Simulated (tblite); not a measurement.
**SiH4O: molecular dynamics**

System: SiH4O.
Method: GFN2-xTB Langevin dynamics, gas phase (tblite 0.8.0).

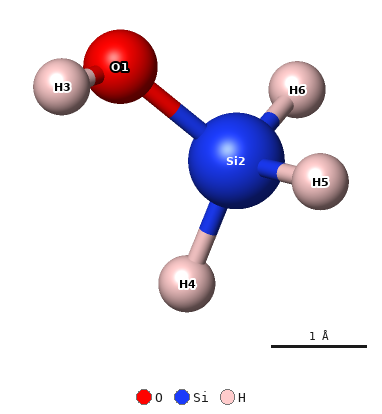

**Figure 1.** The input geometry (ball-and-stick view, seen at a tilt; atoms are numbered from 1 in the order of the input).

**Input file**
```
{"job": {"kind": "md", "xc": "GFN2-xTB", "basis": "xTB", "temperature": 300, "steps": 2000, "every": 50}, "charge": 0, "multiplicity": 1}
O      1.108572    -0.177006     0.482089
Si    -0.424011     0.049558    -0.008618
H      1.840823    -0.196355    -0.127161
H     -0.826350    -1.016865    -0.928019
H     -0.553578     1.337240    -0.693832
H     -1.142334     0.005419     1.253966
```

The first line tells a small driver script what to run in tblite; the rest is the geometry in Å.

Run on 1 CPU thread, shared host.

Launch command:
```bash
OMP_NUM_THREADS=1 python <driver script> task.json out
```

**Log**
```
t/fs     T/K      E/eV
    0.0   138.7   -214.50462
   25.0   165.8   -214.43295
   50.0   174.1   -214.43621
   75.0   327.4   -214.43194
  100.0   328.3   -214.40104
  125.0   211.3   -214.33830
  150.0   216.0   -214.36872
  175.0   224.0   -214.40296
  200.0   199.8   -214.40396
  225.0   301.4   -214.41776
  250.0   221.0   -214.39319
  275.0   185.7   -214.34642
  300.0   207.0   -214.36820
  325.0   193.4   -214.45650
  350.0   165.2   -214.42416
  375.0   146.3   -214.42868
  400.0   124.7   -214.44368
  425.0    94.3   -214.41567
  450.0    96.7   -214.34536
  475.0   218.2   -214.38962
  500.0   302.8   -214.39359
  525.0   189.8   -214.33789
  550.0   198.2   -214.38273
  575.0   376.5   -214.39742
  600.0   274.0   -214.41504
  625.0   373.6   -214.41310
  650.0   219.6   -214.38552
  675.0   264.3   -214.34566
  700.0   381.6   -214.32900
  725.0   524.7   -214.40574
  750.0   300.0   -214.34743
  775.0   171.9   -214.32212
  800.0   264.4   -214.36856
  825.0   207.9   -214.37150
  850.0   320.9   -214.41112
  875.0   380.9   -214.41522
  900.0   474.2   -214.35390
  925.0   309.5   -214.16599
  950.0   366.4   -214.37000
  975.0   276.4   -214.21780
 1000.0   334.1   -214.35425
```

**Trajectory as extended XYZ (Å, eV, eV/Å), 15 of the 41 frames kept, from step=0 to step=40**
```
6
Properties=species:S:1:pos:R:3:forces:R:3 step=0 time_fs=0.0 energy=-214.50462 temperature=138.7
O     1.1086   -0.1770    0.4821   -0.0002   0.0019   0.0013
Si   -0.4240    0.0496   -0.0086   -0.0015  -0.0031  -0.0018
H     1.8408   -0.1964   -0.1272   -0.0033  -0.0007   0.0009
H    -0.8264   -1.0169   -0.9280    0.0008  -0.0009  -0.0019
H    -0.5536    1.3372   -0.6938    0.0003   0.0012   0.0011
H    -1.1423    0.0054    1.2540    0.0040   0.0016   0.0004
6
Properties=species:S:1:pos:R:3:forces:R:3 step=3 time_fs=75.0 energy=-214.43194 temperature=327.4
O     0.9502   -0.4145    0.5059    1.5029  -0.7932  -0.3535
Si   -0.4848    0.0140   -0.0539   -0.4290   0.5289  -1.0408
H     1.6232   -0.8069   -0.0826   -0.6251   0.3713   0.6530
H    -1.2662   -1.1521   -0.5063    0.1534   0.2212  -0.0651
H    -0.2382    1.0544   -1.1169   -0.2751  -0.5610   0.2909
H    -1.0447    0.6293    1.1046   -0.3271   0.2328   0.5154
6
Properties=species:S:1:pos:R:3:forces:R:3 step=6 time_fs=150.0 energy=-214.36872 temperature=216.0
O     0.6036   -0.5138    0.8033    0.8604  -0.5776   0.2178
Si   -0.7237   -0.2182   -0.0505    0.1157  -0.5048  -1.5241
H     1.1200   -1.2524    0.4702    0.1258   0.2848   0.3616
H    -1.4400   -1.5000   -0.1614   -0.1669   0.1754  -0.0517
H    -0.2214    0.1198   -1.4551   -0.5387   0.0224   0.7793
H    -1.3549    0.7455    0.7773   -0.3963   0.5998   0.2171
6
Properties=species:S:1:pos:R:3:forces:R:3 step=9 time_fs=225.0 energy=-214.41776 temperature=301.4
O     0.4631   -0.6876    1.0460    0.2498  -0.0735   0.2088
Si   -0.8150   -0.2600    0.1528   -0.4083  -1.2340  -0.6040
H     0.8442   -1.5593    1.0956   -0.0391   0.0339  -0.1150
H    -1.8784   -1.3600    0.2669    0.6692   0.6476  -0.2474
H    -0.3837   -0.0250   -1.2579   -0.2405  -0.1234   0.4967
H    -1.2600    0.8837    0.8640   -0.2311   0.7494   0.2607
6
Properties=species:S:1:pos:R:3:forces:R:3 step=11 time_fs=275.0 energy=-214.34642 temperature=185.7
O     0.4619   -0.8649    1.1270    0.0077  -0.5854  -0.3552
Si   -0.7247   -0.2792    0.1736   -0.1343   0.7993   2.0595
H     0.8308   -1.6989    0.8326    0.2088   0.1651   0.2737
H    -1.6927   -1.2651   -0.1494   -0.6789  -0.7510  -0.2384
H    -0.1339    0.1713   -1.0289    0.3557   0.5792  -0.8893
H    -1.2911    0.6335    1.2298    0.2411  -0.2073  -0.8502
6
Properties=species:S:1:pos:R:3:forces:R:3 step=14 time_fs=350.0 energy=-214.42416 temperature=165.2
O     0.3135   -1.0168    1.1472   -0.0870  -0.3199  -0.2020
Si   -0.8424   -0.4073    0.1688    0.0027  -0.3895   0.9308
H     0.8036   -1.7940    0.8953    0.1185   0.0184   0.0339
H    -1.6808   -1.4601   -0.4111    0.0710   0.0981  -0.0010
H    -0.2011    0.4281   -0.7829    0.3304   0.4096  -0.8677
H    -1.4458    0.4182    1.1845   -0.4357   0.1833   0.1060
6
Properties=species:S:1:pos:R:3:forces:R:3 step=17 time_fs=425.0 energy=-214.41567 temperature=94.3
O     0.1534   -1.0975    0.9746    1.8227   0.0970  -0.1717
Si   -0.9787   -0.3731    0.0791   -0.2907  -0.1553   0.1886
H     1.1039   -1.0798    0.7276   -1.1883  -0.1508   0.3061
H    -1.4289   -1.3962   -0.8623   -0.1785   0.1021  -0.0897
H    -0.5288    0.8076   -0.6478    0.1015   0.0587  -0.0222
H    -1.8577   -0.0431    1.1928   -0.2666   0.0482  -0.2110
6
Properties=species:S:1:pos:R:3:forces:R:3 step=20 time_fs=500.0 energy=-214.39359 temperature=302.8
O     0.1160   -0.9490    0.8798    0.3221  -0.2930   0.2540
Si   -1.1817   -0.5345    0.0197   -0.7090   0.3448  -0.7602
H     0.5619   -1.7063    0.5074    0.2994   0.0227   0.3114
H    -1.5271   -1.7245   -0.7743   -0.1028   0.0988  -0.0257
H    -0.7976    0.5697   -0.8732   -0.0545  -0.0971   0.0809
H    -2.3310   -0.1356    0.8317    0.2448  -0.0762   0.1396
6
Properties=species:S:1:pos:R:3:forces:R:3 step=23 time_fs=575.0 energy=-214.39742 temperature=376.5
O     0.0703   -0.5194    0.7337    0.9364   0.8314   0.0300
Si   -1.2913   -0.7535   -0.0255   -1.4906  -0.3826  -1.9120
H     0.3471   -1.0608    1.4379    0.4280  -0.6163   0.9528
H    -1.4548   -2.1640   -0.4652    0.1574   0.2241   0.1317
H    -1.1028    0.0933   -1.2444   -0.1388  -0.2678   0.6472
H    -2.5160   -0.4901    0.7270    0.1076   0.2112   0.1503
6
Properties=species:S:1:pos:R:3:forces:R:3 step=26 time_fs=650.0 energy=-214.38552 temperature=219.6
O    -0.1276   -0.2520    0.3961    0.5772   0.6802   1.1127
Si   -1.5093   -0.9024   -0.0904   -0.3131  -0.8958  -0.7794
H     0.0422    0.0488    1.3126   -0.2332  -0.3922  -1.0518
H    -1.7154   -2.2458    0.4275    0.2704  -0.3596   0.1377
H    -1.4341   -0.9835   -1.5608    0.1547   0.2074   0.3794
H    -2.7218   -0.2925    0.3580   -0.4560   0.7599   0.2013
6
Properties=species:S:1:pos:R:3:forces:R:3 step=29 time_fs=725.0 energy=-214.40574 temperature=524.7
O     0.0285   -0.0959    0.0345    0.6369   0.4117   0.2260
Si   -1.3027   -0.9311   -0.3013   -0.3489   0.2923  -0.6445
H     0.0542    0.5306    0.7597    0.0343  -0.1749  -0.2163
H    -1.7037   -1.7096    0.8065   -0.1911  -0.8774   0.9741
H    -0.9392   -1.7706   -1.4416   -0.0532   0.2878   0.0779
H    -2.4052    0.0297   -0.3769   -0.0780   0.0604  -0.4173
6
Properties=species:S:1:pos:R:3:forces:R:3 step=31 time_fs=775.0 energy=-214.32212 temperature=171.9
O     0.1541   -0.0191   -0.1214   -0.6740  -0.5372   0.2659
Si   -1.1898   -0.9095   -0.4689   -0.1271   0.1724   0.5104
H     0.0517    0.6362    0.5641    0.1829   0.0687  -0.0326
H    -1.9517   -1.5818    0.6448    0.3240   0.7653  -0.1566
H    -0.7797   -2.0749   -1.1685    0.5712  -0.4980  -0.6287
H    -1.9900   -0.0220   -1.2961   -0.2771   0.0287   0.0416
6
Properties=species:S:1:pos:R:3:forces:R:3 step=34 time_fs=850.0 energy=-214.41112 temperature=320.9
O     0.1777   -0.2107   -0.0154   -0.4377   0.3728   0.5154
Si   -1.2253   -0.7937   -0.6613    0.9749  -0.2199   0.2429
H     0.1921    0.3493    0.7824   -0.0632  -0.5338  -0.8101
H    -1.9468   -1.4571    0.4558    0.0561   0.0577  -0.4072
H    -0.5780   -1.7269   -1.6602   -0.6340   0.6057   0.5317
H    -2.0338    0.3423   -1.1436    0.1039  -0.2825  -0.0728
6
Properties=species:S:1:pos:R:3:forces:R:3 step=37 time_fs=925.0 energy=-214.16599 temperature=309.5
O     0.2758   -0.7085   -0.0336   -0.6612  -1.0393  -3.7652
Si   -1.1667   -0.6300   -0.8079    0.8839   0.7665  -0.7667
H     0.3601   -0.5382    0.8357    0.4206   0.7559   3.7085
H    -2.1530   -0.2129    0.1693   -0.4066  -0.5479   0.2306
H    -1.1347   -1.7382   -1.7999   -0.2394   0.2412   0.7085
H    -1.0906    0.6222   -1.5964    0.0027  -0.1764  -0.1157
6
Properties=species:S:1:pos:R:3:forces:R:3 step=40 time_fs=1000.0 energy=-214.35425 temperature=334.1
O     0.2292   -1.0526    0.2309    0.3879  -0.3953   0.4064
Si   -0.9984   -0.4673   -0.6418    0.4819  -0.4347  -0.5330
H     0.9567   -0.7347    0.7834   -0.7947   0.0686  -0.5525
H    -2.0945    0.0039    0.1356   -0.5186   0.2621   0.6248
H    -1.4976   -1.5193   -1.5497    0.2768  -0.0011   0.3382
H    -0.4703    0.5910   -1.4598    0.1667   0.5006  -0.2839
```

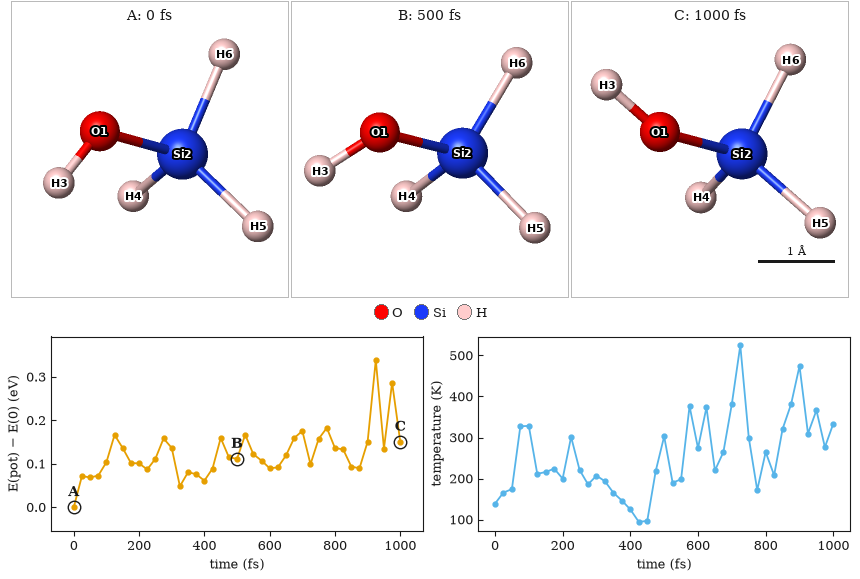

**Figure 2.** Frames of the molecular dynamics (ball-and-stick, seen at a tilt) above the curves, on which the letters mark them. The trajectory kept here has 41 frames over 1000 fs. The temperature starts at 139 K, ranges from 94 to 525 K and averages 310 K over the second half. The potential energy ends 0.150 eV above its first value. After an unweighted best fit of the last frame on the first, the root-mean-square displacement is 0.38 Å, and H3 has moved furthest (0.64 Å).

**Results in brief**

- outcome: finished
- mean temperature over the second half: 310 K
- trajectory: 41 frames kept, 1000 fs
- wall time: 12 s
- peak memory: 0.18 GiB

Hardware used: one thread of AMD EPYC. The machine was shared with other jobs.
